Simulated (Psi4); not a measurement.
# UB2PLYP/cc-pVQZ (density fitting, density fitting for correlation, sweep point 3) run of SiCl3O (SMILES [O][Si](Cl)(Cl)Cl)

What is the vertical doublet–quartet gap of SiCl3O at UB2PLYP/cc-pVQZ (density fitting, density fitting for correlation, sweep point 3)? 

The results are computed with Psi4 1.11.

2 further runs of the same task are left out: 2 that didn't finish. Runs told in other sessions of the task aren't counted.

## Step 1: The structure to begin with

SiCl3O: 5 atoms, total charge 0, spin state doublet. SMILES: `[O][Si](Cl)(Cl)Cl`. Geometry: relaxed at PBE0-D4/def2-TZVP.

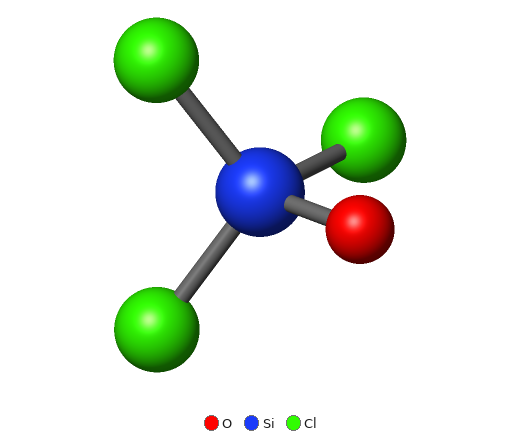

Viewed from a chosen angle; oxygen red, silicon blue, chlorine green.

## Step 2: A single-point energy at UB2PLYP/cc-pVQZ (density fitting, density fitting for correlation, sweep point 3)

The input, run.py:

```python
import psi4

psi4.set_memory('1600 MB')
psi4.set_num_threads(1)
psi4.set_output_file('cl3osi.out', False)

m = psi4.geometry("""
0 2
O      1.54012679    -2.02351873     1.96399236
Si     0.07294343    -0.03552685     0.07747877
Cl    -2.90356419     1.61684967     1.79618468
Cl    -1.02574334    -2.39144841    -2.71874898
Cl     2.41053464     2.69456048    -1.19733047
units au
symmetry c1
""")

options = {'reference': 'uks', 'puream': True, 'scf_type': 'df', 'dft_radial_points': 99, 'dft_spherical_points': 590, 'num_frozen_docc': 21, 'maxiter': 100}
psi4.set_options(options)

result = psi4.energy("b2plyp/cc-pVQZ")
print('E =', round(result, 9))
```

Run with:

```sh
$ python run.py
```

cl3osi.out:

```text
[...]
  Running in c1 symmetry.
[...]
  Nuclear repulsion =  433.997072803085757
[...]
  Multiplicity = 2
[...]
  Nalpha       = 37
  Nbeta        = 36
[...]
    Number of basis functions: 291
[...]
   @DF-UKS iter   1: -1744.28463730759677    1.18066e-01   2.92720e-03 DIIS/ADIIS
[...]
   @DF-UKS iter  13: -1744.72965143397391   -3.16066e-07   2.03323e-07 DIIS
[...]
   @S^2 Observed:                7.548396787E-01
[...]
    Orbital Energies [Eh]
    ---------------------
    Alpha Occupied:
       1A   -102.962198     2A   -102.959841     3A   -102.959810
       4A    -67.392648     5A    -19.821140     6A     -9.951739
       7A     -9.949521     8A     -9.949488     9A     -7.590943
      10A     -7.588435    11A     -7.588403    12A     -7.587583
      13A     -7.586836    14A     -7.585053    15A     -7.585020
      16A     -7.584727    17A     -7.584695    18A     -5.764040
      19A     -4.020263    20A     -4.019691    21A     -4.018844
      22A     -1.194607    23A     -1.002430    24A     -0.970460
      25A     -0.966813    26A     -0.630128    27A     -0.575597
      28A     -0.531980    29A     -0.528855    30A     -0.496570
      31A     -0.465771    32A     -0.440638    33A     -0.437979
      34A     -0.437004    35A     -0.414668    36A     -0.409058
[...]
  @DF-UKS Final Energy: -1744.72965143397391
   => Energetics <=
    Nuclear Repulsion Energy =            433.9970728030857572
    One-Electron Energy =               -3275.3958067231210407
    Two-Electron Energy =                1151.1915542402625761
    DFT Exchange-Correlation Energy =     -54.5224717542012982
    Empirical Dispersion Energy =           0.0000000000000000
    VV10 Nonlocal Energy =                  0.0000000000000000
    Total Energy =                      -1744.7296514339739133
  UHF NO Occupations:
  HONO-2 :   35  A 1.9993670
  HONO-1 :   36  A 1.9989807
[...]
 Multipole Moments:
 ------------------------------------------------------------------------------------
     Multipole            Electronic (a.u.)      Nuclear  (a.u.)        Total (a.u.)
 ------------------------------------------------------------------------------------
 L = 1.  Multiply by 2.5417464519 to convert [e a0] to [Debye]
 Dipole X            :         -0.6150402            0.4849472           -0.1300929
 Dipole Y            :          0.8367251           -0.6090961            0.2276290
 Dipole Z            :         -0.7901877            0.6408376           -0.1493501
 Magnitude           :                                                    0.3017360
[...]
```

On the terminal:

```text
E = -1745.035347199
```

Wall time 63 s (1 thread of AMD EPYC 9R45 (Zen 5), shared host); peak memory 1.3 GiB.

## Step 3: The quartet at the same level

The input, calc.py:

```python
import psi4

psi4.set_memory(1600000000)
psi4.set_num_threads(1)
psi4.set_output_file('output.dat', False)

m = psi4.geometry("""
0 4
O      1.54012679    -2.02351873     1.96399236
Si     0.07294343    -0.03552685     0.07747877
Cl    -2.90356419     1.61684967     1.79618468
Cl    -1.02574334    -2.39144841    -2.71874898
Cl     2.41053464     2.69456048    -1.19733047
units au
symmetry c1
""")

options = {'basis': 'cc-pVQZ', 'reference': 'uks', 'puream': True, 'scf_type': 'df', 'dft_radial_points': 99, 'dft_spherical_points': 590, 'num_frozen_docc': 21, 'maxiter': 100}
psi4.set_options(options)

e = psi4.energy('B2PLYP', molecule=m)
print(f'B2PLYP energy: {e:.10f} Eh')
for k, v in sorted(psi4.core.scalar_variables().items()):
    print(f'{k:45s} {v:18.10f}')
```

Run with:

```sh
$ python calc.py
```

output.dat:

```text
[...]
  Running in c1 symmetry.
[...]
  Nuclear repulsion =  433.997072803085757
[...]
  Multiplicity = 4
[...]
  Nalpha       = 38
  Nbeta        = 35
[...]
    Number of basis functions: 291
[...]
   @DF-UKS iter   1: -1743.98638045510552    4.16323e-01   2.95818e-03 DIIS/ADIIS
[...]
   @DF-UKS iter  23: -1744.43796899463678   -5.66311e-07   7.69753e-07 DIIS
[...]
   @S^2 Observed:                3.771167750E+00
[...]
    Orbital Energies [Eh]
    ---------------------
    Alpha Occupied:
       1A   -103.005776     2A   -103.005670     3A   -102.931612
       4A    -67.317809     5A    -19.813266     6A     -9.994539
       7A     -9.994430     8A     -9.921978     9A     -7.639848
      10A     -7.639727    11A     -7.630448    12A     -7.630344
      13A     -7.626563    14A     -7.626460    15A     -7.561412
      16A     -7.557603    17A     -7.557446    18A     -5.704315
      19A     -3.957198    20A     -3.956097    21A     -3.953747
      22A     -1.188079    23A     -1.041368    24A     -1.019314
      25A     -0.956069    26A     -0.645128    27A     -0.571295
      28A     -0.546906    29A     -0.540996    30A     -0.510211
      31A     -0.486348    32A     -0.479597    33A     -0.471259
      34A     -0.452964    35A     -0.448960    36A     -0.401531
[...]
  @DF-UKS Final Energy: -1744.43796899463678
   => Energetics <=
    Nuclear Repulsion Energy =            433.9970728030857572
    One-Electron Energy =               -3275.2158943742701922
    Two-Electron Energy =                1151.3018340411929330
    DFT Exchange-Correlation Energy =     -54.5209814646453381
    Empirical Dispersion Energy =           0.0000000000000000
    VV10 Nonlocal Energy =                  0.0000000000000000
    Total Energy =                      -1744.4379689946367762
  UHF NO Occupations:
  HONO-2 :   36  A 1.0000000
  HONO-1 :   37  A 1.0000000
[...]
 Multipole Moments:
 ------------------------------------------------------------------------------------
     Multipole            Electronic (a.u.)      Nuclear  (a.u.)        Total (a.u.)
 ------------------------------------------------------------------------------------
 L = 1.  Multiply by 2.5417464519 to convert [e a0] to [Debye]
 Dipole X            :         -0.5208738            0.4849472           -0.0359266
 Dipole Y            :          1.3002615           -0.6090961            0.6911655
 Dipole Z            :         -0.4583383            0.6408376            0.1824993
 Magnitude           :                                                    0.7157558
[...]
```

On the terminal:

```text
B2PLYP energy: -1744.7529030648 Eh
B2PLYP DOUBLE-HYBRID CORRECTION ENERGY             -0.3149340702
B2PLYP TOTAL ENERGY                             -1744.7529030648
CURRENT ENERGY                                  -1744.7529030648
CURRENT REFERENCE ENERGY                        -1744.4379689946
DD SOLVATION ENERGY                                 0.0000000000
DFT FUNCTIONAL TOTAL ENERGY                     -1744.4379689946
DFT TOTAL ENERGY                                -1744.7529030648
DFT VV10 ENERGY                                     0.0000000000
DFT XC ENERGY                                     -54.5209814646
DOUBLE-HYBRID CORRECTION ENERGY                    -0.3149340702
GRID ELECTRONS ALPHA                               37.9999999662
GRID ELECTRONS BETA                                34.9999999083
GRID ELECTRONS TOTAL                               72.9999998745
NUCLEAR REPULSION ENERGY                          433.9970728031
ONE-ELECTRON ENERGY                             -3275.2158943743
PCM POLARIZATION ENERGY                             0.0000000000
PE ENERGY                                           0.0000000000
SCF ITERATION ENERGY                            -1744.4379689946
SCF ITERATIONS                                     23.0000000000
SCF TOTAL ENERGY                                -1744.4379689946
TWO-ELECTRON ENERGY                              1151.3018340412
XC GRID RADIAL POINTS                              99.0000000000
XC GRID SPHERICAL POINTS                          590.0000000000
XC GRID TOTAL POINTS                           276747.0000000000
```

Wall time 1.7 min (1 thread of AMD EPYC 9R45 (Zen 5), shared host); peak memory 1.3 GiB.

## Step 4: Summary of results

Level: UB2PLYP/cc-pVQZ (density fitting, density fitting for correlation, sweep point 3), 21 core orbitals frozen.

| quantity | value |
| --- | --- |
| doublet: total energy | -1745.03535 Eh |
| doublet: HOMO energy (SCF part's orbitals) (highest over α and β) | -10.90 eV |
| doublet: LUMO energy (SCF part's orbitals) (lowest over α and β) | -3.35 eV |
| doublet: ⟨S²⟩ | 0.755 |
| quartet: total energy | -1744.75290 Eh |
| quartet: HOMO energy (SCF part's orbitals) (highest over α and β) | -3.12 eV |
| quartet: ⟨S²⟩ | 3.771 |
| vertical energy of the quartet above the doublet | 7.686 eV |

At this shape the quartet lies 7.69 eV (742 kJ/mol) above the doublet.
